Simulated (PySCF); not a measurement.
Run report: WNOH, frequency calculation

System: WNOH.
Method: RKS-based PBE0, W def2-TZVP with ECP60, N def2-TZVP, O def2-TZVP, H def2-TZVP; non-relativistic Hamiltonian with a scalar-relativistic core potential; density fitting (PySCF 2.14.0).

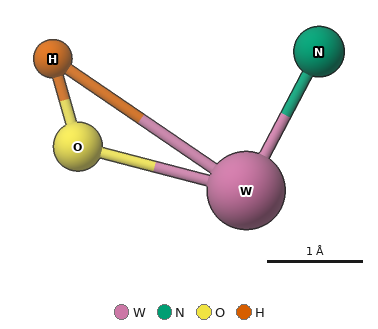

**Figure 1.** The input geometry (ball-and-stick view, seen on its broad side). Sticks mark near contacts.

## Input
```python
from pyscf import gto, scf, dft
mol = gto.M(atom='''
W      0.054364    -0.064865    -0.140524
N      1.166627     0.393776     0.992862
O     -1.547456     0.353885     0.649825
H     -1.571348     0.746137     1.528071''',
    basis={'W': 'def2-TZVP', 'N': 'def2-TZVP', 'O': 'def2-TZVP', 'H': 'def2-TZVP'},
    ecp={'W': 'def2-TZVP'},
    charge=0, spin=0)
mf = dft.RKS(mol, xc='PBE0')
mf.grids.atom_grid = (75, 302)
aux = {'W': 'def2-universal-JKFIT', 'N': 'def2-universal-JKFIT', 'O': 'def2-universal-JKFIT', 'H': 'def2-universal-JKFIT'}
mf = mf.density_fit(auxbasis=aux)
mf.conv_tol = 1e-09
mf.diis_space = 10
mf.max_cycle = 60
mf.verbose = 4
mf.kernel()
```

The script is an equivalent of the set-up of the self-consistent field. The run itself was carried out by a driver, which started from the orbitals of the step before it where there was one and computed the further properties.

Run on 4 threads of Arm Neoverse V1, 24 GiB of memory available, shared host.

Run as:
```bash
OMP_NUM_THREADS=4 python axn.py task.json out
```

## What the program printed
```
init E= -197.523953031926
  HOMO = -0.214772307189381  LUMO = -0.109825711016775  gap/eV = 2.85574
cycle= 1 E= -197.523953031591  delta_E= 3.35e-10  |g|= 4.63e-05  |ddm|= 3.36e-05
  HOMO = -0.214770280707334  LUMO = -0.109824835500275  gap/eV = 2.85571
cycle= 2 E= -197.523953029667  delta_E= 1.92e-09  |g|= 0.000109  |ddm|= 7.85e-05
  HOMO = -0.214771187197901  LUMO = -0.109824880233787  gap/eV = 2.85573
cycle= 3 E= -197.523953031936  delta_E= -2.27e-09  |g|= 1.82e-05  |ddm|= 5.67e-05
  HOMO = -0.214771694862048  LUMO = -0.109825465459681  gap/eV = 2.85573
cycle= 4 E= -197.523953032004  delta_E= -6.81e-11  |g|= 5.17e-07  |ddm|= 1.04e-05
  HOMO = -0.214771545170322  LUMO = -0.109825273681895  gap/eV = 2.85573
Extra cycle  E= -197.523953032003  delta_E= 1.14e-12  |g|= 9.3e-07  |ddm|= 1.61e-06
converged SCF energy = -197.523953032003
```

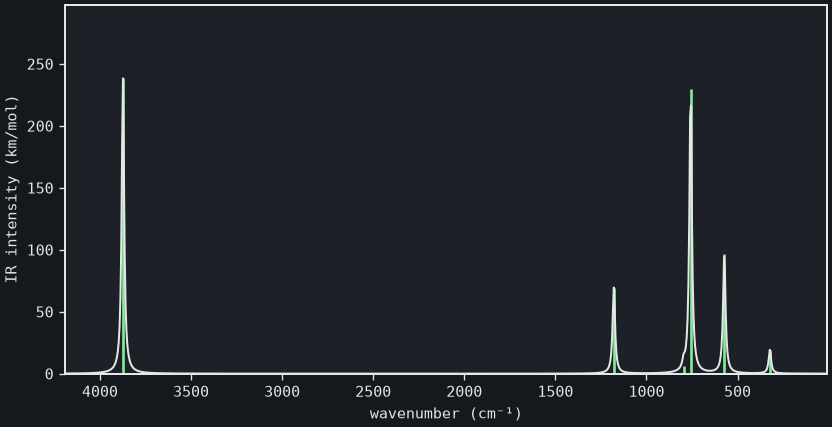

**Figure 2.** Harmonic infrared spectrum, unscaled: sticks (degenerate modes added up, dark ones marked on the axis) with a Lorentzian envelope of 16 cm⁻¹ full width, scaled to the tallest stick. 6 modes from 323 to 3874 cm⁻¹, none imaginary. The strongest line is at 3874 cm⁻¹ (238 km/mol). All modes, in cm⁻¹ (km/mol): 323 (19.1), 573 (97), 758 (229), 796 (6.6), 1179 (69), 3874 (238).

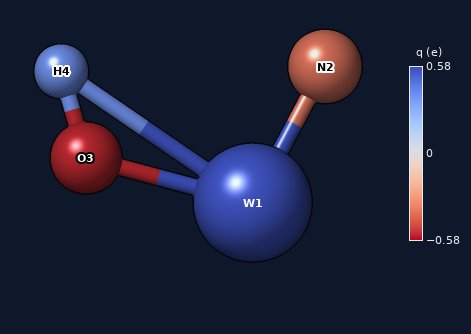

**Figure 3.** Mulliken charges, as the colour of each atom (ball-and-stick view, seen on its broad side; atoms are numbered from 1 in the order of the input). By element: W +0.55, N −0.38, O −0.54 and H +0.37 e.

## Summary

- outcome: converged
- total energy: −197.523953 hartree
- HOMO: −5.84 eV
- LUMO: −2.99 eV
- zero-point energy: 0.017093 hartree
- dipole moment: 2.02 D
- wavenumbers, lowest and highest: 323 and 3874 cm⁻¹
- wall time: 40 s (CPU time 2.2 min)
- peak memory: 1.2 GiB
